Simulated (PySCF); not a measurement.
## Electronic structure of C5H9NOSi2 in real space

```xyz
18

C     3.6821    0.2047   -0.7232
C     2.5865    0.2832   -0.2372
C     1.2869    0.4289    0.3488
O     1.0888    0.2983    1.5573
C     0.1725    0.6130   -0.5653
C    -0.9344    1.4086    0.1323
Si   -1.5216    0.0835    1.3958
Si   -0.5460   -1.2210   -0.2907
N    -1.3254   -1.6181   -1.7856
H     4.6353    0.1259   -1.1578
H     0.4582    0.9344   -1.5627
H    -1.7190    1.6681   -0.5787
H    -0.5507    2.3411    0.5468
H    -3.0067   -0.0007    1.3604
H    -1.1607    0.2193    2.7969
H     0.5005   -2.2447   -0.2214
H    -1.6733   -2.5548   -1.9055
H    -1.9819   -0.9635   -2.1810
```

Geometry: GFN2-xTB.

These are results of PBE0/pcSseg-1, SCF density, gas phase, non-relativistic (PySCF 2.14.0), not measurements.

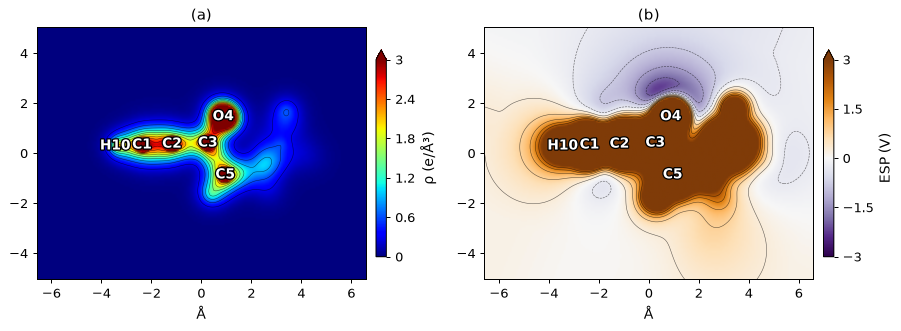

Figure 1. (a) electron density; (b) electrostatic potential on the plane of atoms C2, C3 and C5.

Q: Describe what can be read from this map.

A:
- Atoms in the plane: C, O and H.
- C–C (1.20 Å): ρ at the midpoint is about 2.7 e/Å³.
- C–O (1.23 Å): the density is about 3.1 e/Å³ at the midpoint.
- In this plane, outside the dense part of the molecule, the potential is most negative (−2.2 V) near O4.

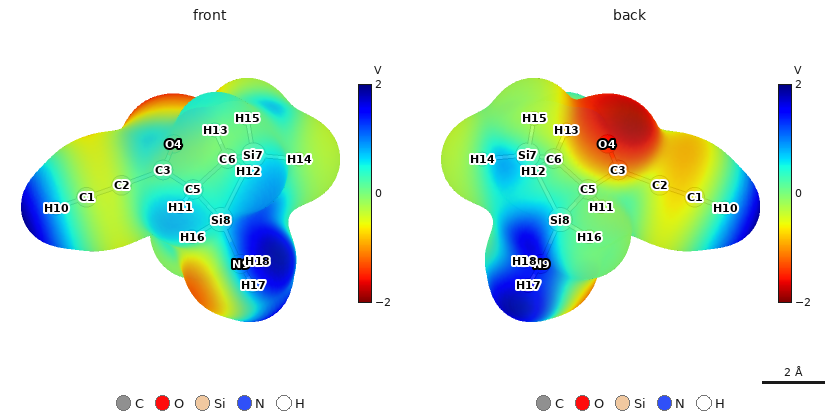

Figure 2. The electrostatic potential painted on the density surface at 0.002 e/bohr³, seen from the front and from behind; the colour scale runs from red (negative) to blue (positive).

Q: Where is the surface potential most negative and most positive?

A: The most negative region (about −1.8 V) lies over O4, the most positive (about +1.8 V) over H10, H17 and H18. O4 is a likely acceptor of a hydrogen bond.

Q: What dipole moment does the calculation give?

A: Its dipole moment is 3.29 D.

Cost: the PBE0/pcSseg-1 NMR shielding run behind this (18 atoms in its input) took 95 s (wall time) on one thread of Arm Neoverse N1, with a peak memory of 0.95 GiB. The host was shared with other jobs, which can slow a run.
